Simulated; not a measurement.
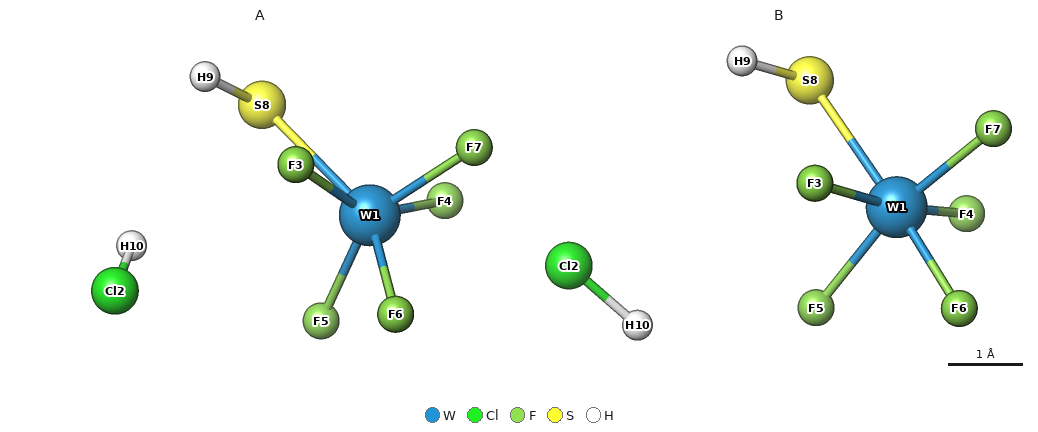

Two geometries of WH₂SClF₅, drawn at one scale. One is the start of a relaxation, the other its converged end. A ball-and-stick model, seen at a tilt.

Level of theory: RHF/def2-SVP. Set-up: no spin polarisation; force threshold 0.03 eV/Å; at most 50 steps.

### Which one is relaxed?

Structure B is the relaxed one. The run was meant to prepare an end point of a later path (reaction) calculation, from a guessed geometry; whether the relaxed structure still is that end point isn't judged here. Over 18 accepted moves (20 points after the start) the energy falls by 0.447 eV. Largest force component: 1.6 eV/Å at the start, 0.012 eV/Å at the end. The line search rejected the trial steps at points 10, 15 of the run, counted from 0. The forces were under the threshold at step 16 (counted from 0), but the run went on from there. H10 moves most after the best rigid fit: 1.12 Å. Largest moves by element: H 1.12 Å, Cl 1.10 Å, F 0.67 Å, S 0.53 Å, W 0.15 Å. Near-neighbour distances that change, for instance: W1–S8 2.407 → 2.349 Å, Cl2–H10 1.324 → 1.273 Å, W1–F4 1.834 → 1.819 Å, W1–F5 1.832 → 1.846 Å. Among the angles between lasting bonds that change: F3–W1–F5 118.7° → 91.6°, F6–W1–S8 153.4° → 176.9°, F4–W1–F6 121.2° → 98.6°. Cost: 44 s on 4 threads of Arm Neoverse V2, on a shared host, peak memory 0.47 GiB.

Limits of the set-up: the start holds two separate molecules, 2.6 Å apart at their closest, whose relative position is a soft coordinate and is computed without a dispersion correction; Hartree-Fock leaves out electron correlation.
